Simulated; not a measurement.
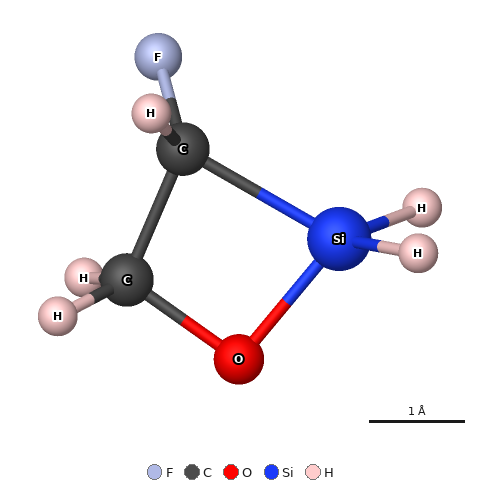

*The input geometry (ball-and-stick view, seen on its broad side).*

Bond lengths as drawn: C–C 1.54 Å, C–F 1.38 Å, C–H 1.09 Å, C–O 1.44 Å, C–Si 1.90 Å, H–Si 1.49 Å and O–Si 1.67 Å.

# Geometry relaxation of C2H5FOSi

- system: C2H5FOSi, SMILES FC1CO[SiH2]1
- method: B3LYP/def2-SVP, RKS

The geometry comes from this level: PBE0-D4/def2-TZVP. Figures and captions count atoms from 1; the log counts them from 0 in places.

The input:
```yaml
crystal:
  periodic: [false, false, false]
  atoms:
    - {symbol: F, position_ang: [-1.820400, -0.327800, -0.810900]}
    - {symbol: C, position_ang: [-0.876100, -0.083100, 0.166900]}
    - {symbol: C, position_ang: [0.290700, -1.089800, 0.153300]}
    - {symbol: O, position_ang: [1.429900, -0.216400, -0.011900]}
    - {symbol: Si, position_ang: [0.510300, 1.162100, -0.206800]}
    - {symbol: H, position_ang: [-1.390500, -0.023800, 1.127800]}
    - {symbol: H, position_ang: [0.197300, -1.773400, -0.695500]}
    - {symbol: H, position_ang: [0.400800, -1.665100, 1.076000]}
    - {symbol: H, position_ang: [0.820800, 2.228700, 0.780400]}
    - {symbol: H, position_ang: [0.520200, 1.737300, -1.576300]}
basis:
  gaussian: {orbitals: def2-SVP}
hamiltonian: {xc: {name: B3LYP}}
relax: {}
```

Launch command:
```bash
dft run in.yaml --threads 1 --pin off --max-ram 3480MiB --events-out events.jsonl --progress --plain --runs-dir runs
```

The program's output:
```
The last accepted step is kept in runs//last_step.txt (removed where the run ends without a failure and the disk answers)
Functional definition: B3LYP
  name "B3LYP"
  parameter a0 = 0.2
  parameter ax = 0.72
  parameter ac = 0.81
  exchange = (1 - a0 - ax)*slater_x + ax*b88_x + a0*exact_x
  correlation = (1 - ac)*vwn_rpa_c + ac*lyp_c
1056 factors; integrals over basis functions are off by at most 3.5e-4 eV
mean field evaluation 1: about -14784.4382 eV, gradient 4.9e1 eV
mean field evaluation 2: about -14777.6776 eV, gradient 7.7e1 eV
mean field evaluation 4: about -14789.2371 eV, gradient 3.9e0 eV
mean field evaluation 8: about -14789.2851 eV, gradient 3.7e-2 eV
mean field -14789.28511348 eV, -543.4962033828 hartree, gradient 3.4e-5 eV, S^2 0.000000; 0 other end points of the search recorded, 0 dependent functions left out
the calculation of the forces begins
reference -14789.28533487 eV, -543.4962115188 hartree; 24, 24 occupied and 75, 75 virtual orbitals, 1056 factors
relax step   1: F+E_penalty+E_count = -14789.28511348 eV  Δ(F+E_penalty+E_count) = +0.000e0 eV  max|allowed force component| = 8.814e-1 eV/Å  Δτ_max = 0.0000 Å  (25 SCF iters, accepted)
these checks for a lower state are left out or cut short: starts, cluster_reference, orbital_swaps, neighbouring_geometries, increment
1056 factors; integrals over basis functions are off by at most 3.5e-4 eV
mean field evaluation 16: about -14789.2835 eV, gradient 1.2e0 eV
mean field -14789.30412186 eV, -543.4969019280 hartree, gradient 6.1e-6 eV, S^2 0.000000; 0 other end points of the search recorded, 0 dependent functions left out
the calculation of the forces begins
reference -14789.30434329 eV, -543.4969100655 hartree; 24, 24 occupied and 75, 75 virtual orbitals, 1056 factors
relax step   2: F+E_penalty+E_count = -14789.30412186 eV  Δ(F+E_penalty+E_count) = -1.901e-2 eV  max|allowed force component| = 5.074e-1 eV/Å  Δτ_max = 0.0183 Å  (30 SCF iters, accepted)
these checks for a lower state are left out or cut short: starts, cluster_reference, orbital_swaps, neighbouring_geometries, increment
1056 factors; integrals over basis functions are off by at most 3.6e-4 eV
mean field -14789.30991949 eV, -543.4971149869 hartree, gradient 6.2e-6 eV, S^2 0.000000; 0 other end points of the search recorded, 0 dependent functions left out
the calculation of the forces begins
reference -14789.31014095 eV, -543.4971231254 hartree; 24, 24 occupied and 75, 75 virtual orbitals, 1056 factors
relax step   3: F+E_penalty+E_count = -14789.30991949 eV  Δ(F+E_penalty+E_count) = -5.798e-3 eV  max|allowed force component| = 6.015e-2 eV/Å  Δτ_max = 0.0142 Å  (30 SCF iters, accepted)
these checks for a lower state are left out or cut short: starts, cluster_reference, orbital_swaps, neighbouring_geometries, increment
1056 factors; integrals over basis functions are off by at most 3.6e-4 eV
mean field evaluation 32: about -14789.3101 eV, gradient 1.5e-4 eV
mean field -14789.31005984 eV, -543.4971201448 hartree, gradient 1.7e-5 eV, S^2 0.000000; 0 other end points of the search recorded, 0 dependent functions left out
the calculation of the forces begins
reference -14789.31028118 eV, -543.4971282787 hartree; 24, 24 occupied and 75, 75 virtual orbitals, 1056 factors
relax step   4: F+E_penalty+E_count = -14789.31005984 eV  Δ(F+E_penalty+E_count) = -1.404e-4 eV  max|allowed force component| = 2.049e-2 eV/Å  Δτ_max = 0.0032 Å  (23 SCF iters, accepted)
these checks for a lower state are left out or cut short: starts, cluster_reference, orbital_swaps, neighbouring_geometries, increment
1056 factors; integrals over basis functions are off by at most 3.6e-4 eV
mean field -14789.31008802 eV, -543.4971211802 hartree, gradient 6.0e-5 eV, S^2 0.000000; 0 other end points of the search recorded, 0 dependent functions left out
the calculation of the forces begins
reference -14789.31030931 eV, -543.4971293126 hartree; 24, 24 occupied and 75, 75 virtual orbitals, 1056 factors
relax step   5: F+E_penalty+E_count = -14789.31008802 eV  Δ(F+E_penalty+E_count) = -2.818e-5 eV  max|allowed force component| = 8.743e-3 eV/Å  Δτ_max = 0.0017 Å  (20 SCF iters, accepted)
```

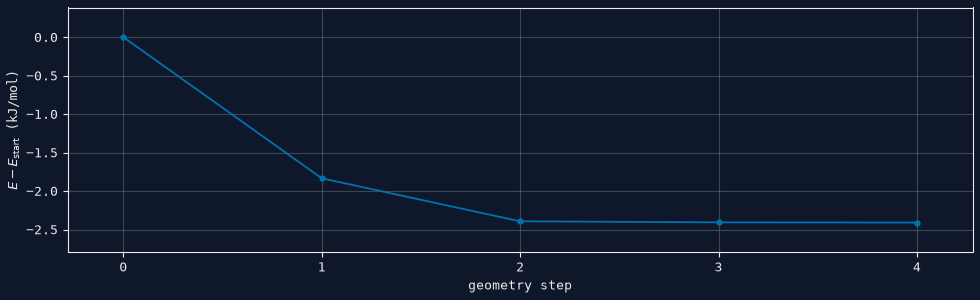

*Progress of the relaxation, step by step (the first geometry is step 0 here and step 1 in the log).*

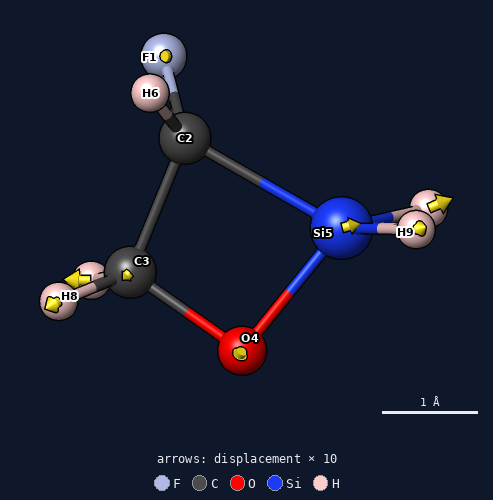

*The starting structure with the displacements as yellow arrows, magnified 10 times (ball-and-stick view, seen at a tilt). The two geometries are laid on each other by the best rigid fit.*

Over 4 geometry steps the energy falls by 2.41 kJ/mol. The largest force component goes from 0.88 to 0.0087 eV/Å. The atom that moves furthest after the best rigid fit is H7 (0.031 Å). Largest moves by element: H 0.031 Å, Si 0.021 Å, O 0.017 Å, C 0.013 Å, F 0.012 Å. Among the contacts that change: O4–Si5 1.669 → 1.698 Å, C2–Si5 1.901 → 1.918 Å, C2–H6 1.092 → 1.103 Å, C2–C3 1.541 → 1.551 Å. (Atoms are counted from 1 in the order of the input.)

```
1056 factors; integrals over basis functions are off by at most 3.6e-4 eV
mean field -14789.31008802 eV, -543.4971211802 hartree, gradient 6.0e-5 eV, S^2 0.000000; 1 other end points of the search recorded, 0 dependent functions left out
the calculation of the forces begins
reference -14789.31030931 eV, -543.4971293126 hartree; 24, 24 occupied and 75, 75 virtual orbitals, 1056 factors
Total energy: -14789.31030931 eV, -543.4971293126 hartree
Atom 0 at    -1.819275    -0.324170    -0.822059 Å, force     0.001804    -0.000268    -0.000192 eV/Å
Atom 1 at    -0.877327    -0.086852     0.161916 Å, force    -0.002160     0.001643     0.002301 eV/Å
Atom 2 at     0.296547    -1.100867     0.157225 Å, force     0.006698     0.004406    -0.002380 eV/Å
Atom 3 at     1.436516    -0.228248    -0.022055 Å, force    -0.008743     0.001907    -0.001635 eV/Å
Atom 4 at     0.511200     1.182775    -0.212375 Å, force     0.003488    -0.006995    -0.000178 eV/Å
Atom 5 at    -1.395917    -0.022219     1.133134 Å, force    -0.000770    -0.000176    -0.000532 eV/Å
Atom 6 at     0.187255    -1.802119    -0.688830 Å, force     0.000038    -0.002264     0.001743 eV/Å
Atom 7 at     0.405016    -1.678802     1.091084 Å, force    -0.000713     0.000150    -0.000076 eV/Å
Atom 8 at     0.821992     2.243192     0.787370 Å, force     0.000207     0.000014     0.000700 eV/Å
Atom 9 at     0.516993     1.766010    -1.582411 Å, force     0.000151     0.001583     0.000249 eV/Å
Dipole moment:    -0.085649     0.106000     0.222877 e Å
```

Trajectory as extended XYZ (Å, eV, eV/Å), 5 frames, from step=1 to step=5:
```
10
Properties=species:S:1:pos:R:3:forces:R:3 step=1 energy=-14789.28511
F    -1.8204   -0.3278   -0.8109   -0.0859   0.0172  -0.1129
C    -0.8761   -0.0831    0.1669   -0.1367  -0.0719  -0.2686
C     0.2907   -1.0898    0.1533    0.1683   0.0305   0.0825
O     1.4299   -0.2164   -0.0119    0.4579  -0.5232   0.0667
Si    0.5103    1.1621   -0.2068   -0.1748   0.8814  -0.1448
H    -1.3905   -0.0238    1.1278   -0.1367   0.0299   0.3535
H     0.1973   -1.7734   -0.6955   -0.0876  -0.2399  -0.2324
H     0.4008   -1.6651    1.0760    0.0196  -0.2352   0.2714
H     0.8208    2.2287    0.7804   -0.0007   0.0703   0.0588
H     0.5202    1.7373   -1.5763   -0.0233   0.0409  -0.0742
10
Properties=species:S:1:pos:R:3:forces:R:3 step=2 energy=-14789.30412
F    -1.8192   -0.3216   -0.8195   -0.0008   0.0000  -0.0212
C    -0.8748   -0.0845    0.1626   -0.1264  -0.0367  -0.0418
C     0.2942   -1.0976    0.1570    0.0755   0.0112  -0.0125
O     1.4335   -0.2212   -0.0162    0.2605  -0.3696   0.0546
Si    0.5142    1.1717   -0.2087   -0.1712   0.5074  -0.0980
H    -1.3919   -0.0215    1.1308   -0.0454   0.0100   0.1036
H     0.1901   -1.7900   -0.6928   -0.0132  -0.0782  -0.0635
H     0.4043   -1.6776    1.0856    0.0037  -0.0589   0.0774
H     0.8187    2.2398    0.7842    0.0088   0.0053   0.0115
H     0.5138    1.7512   -1.5801    0.0086   0.0095  -0.0101
10
Properties=species:S:1:pos:R:3:forces:R:3 step=3 energy=-14789.30992
F    -1.8204   -0.3238   -0.8209    0.0117   0.0086   0.0149
C    -0.8778   -0.0859    0.1632   -0.0110  -0.0302  -0.0150
C     0.2954   -1.1014    0.1570    0.0388   0.0227  -0.0005
O     1.4367   -0.2271   -0.0180   -0.0099  -0.0532   0.0018
Si    0.5122    1.1814   -0.2120   -0.0232   0.0601  -0.0054
H    -1.3962   -0.0226    1.1349    0.0069   0.0040  -0.0107
H     0.1891   -1.8005   -0.6914   -0.0072   0.0071   0.0049
H     0.4046   -1.6822    1.0889   -0.0065   0.0022   0.0030
H     0.8212    2.2464    0.7843    0.0008  -0.0111   0.0006
H     0.5182    1.7645   -1.5829   -0.0003  -0.0102   0.0065
10
Properties=species:S:1:pos:R:3:forces:R:3 step=4 energy=-14789.31006
F    -1.8197   -0.3238   -0.8219    0.0091   0.0014   0.0064
C    -0.8773   -0.0866    0.1620   -0.0059  -0.0041   0.0000
C     0.2963   -1.1013    0.1573    0.0195   0.0205  -0.0085
O     1.4368   -0.2279   -0.0206   -0.0175  -0.0141   0.0022
Si    0.5116    1.1827   -0.2120   -0.0028  -0.0001  -0.0048
H    -1.3957   -0.0219    1.1333   -0.0013  -0.0007  -0.0004
H     0.1877   -1.8014   -0.6898   -0.0004  -0.0022   0.0017
H     0.4049   -1.6803    1.0904   -0.0028   0.0018   0.0011
H     0.8217    2.2445    0.7868    0.0003  -0.0034  -0.0008
H     0.5166    1.7647   -1.5827    0.0018   0.0010   0.0032
10
Properties=species:S:1:pos:R:3:forces:R:3 step=5 energy=-14789.31009
F    -1.8193   -0.3242   -0.8221    0.0018  -0.0003  -0.0002
C    -0.8773   -0.0869    0.1619   -0.0022   0.0016   0.0023
C     0.2965   -1.1009    0.1572    0.0067   0.0044  -0.0024
O     1.4365   -0.2282   -0.0221   -0.0087   0.0019  -0.0016
Si    0.5112    1.1828   -0.2124    0.0035  -0.0070  -0.0002
H    -1.3959   -0.0222    1.1331   -0.0008  -0.0002  -0.0005
H     0.1873   -1.8021   -0.6888    0.0000  -0.0023   0.0017
H     0.4050   -1.6788    1.0911   -0.0007   0.0001  -0.0001
H     0.8220    2.2432    0.7874    0.0002   0.0000   0.0007
H     0.5170    1.7660   -1.5824    0.0002   0.0016   0.0002
```

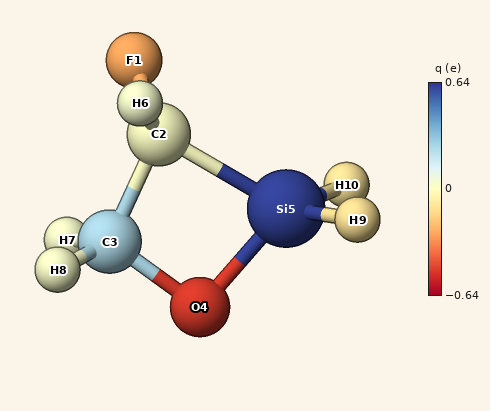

*Mulliken charges, as the colour of each atom (ball-and-stick view, seen at a tilt; atoms are numbered from 1 in the order of the input).*

By element: F −0.26, C +0.01 to +0.24, O −0.48, Si +0.61 and H −0.11 to +0.03 e.

Key numbers:

| quantity | value |
| --- | --- |
| outcome | converged |
| total energy | −543.497129 hartree |
| basis functions | 99 |
| largest force | 0.009 eV/Å |
| SCF solution under orbital rotations | stable |
| dipole moment | 1.25 D |
| hardware | 1 thread of Arm Neoverse V2, 24 GiB of memory available, shared host |
| wall time | 21 s |
| peak memory | 0.2 GiB |
